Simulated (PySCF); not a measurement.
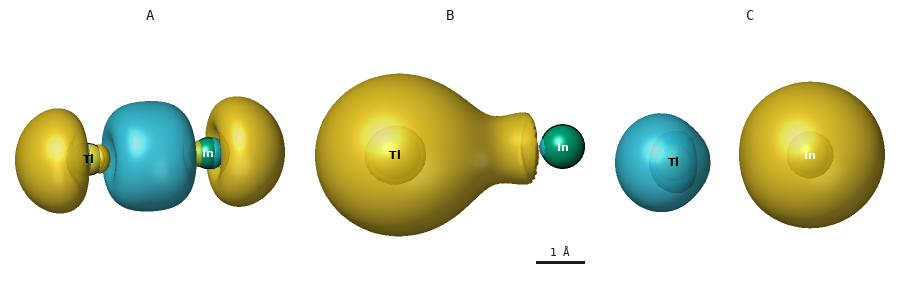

The picture shows: TlIn (charge +1, doublet). Three frontier α-spin orbitals, each drawn at the value that holds 80 % of its norm (yellow and cyan are the two phases), in no order; of a degenerate pair one member is drawn.

Core potentials replace the inner electrons of Tl and In.

These are results of PySCF 2.14.0, PBE0/def2-SVP, non-relativistic Hamiltonian with scalar-relativistic core potentials where named, at a bond length of 3.626 Å, not measurements.

Q: Label each orbital by symmetry, say whether it is occupied, and order them by energy.

A: Orbital B: σ, occupied in this spin, −15.74 eV; mainly on Tl (90 %).
Orbital C: σ, occupied in this spin, −13.96 eV; mainly on In (85 %).
Orbital A: σ, occupied in this spin, −8.77 eV; shared between the atoms (Tl 45 %, In 55 %).
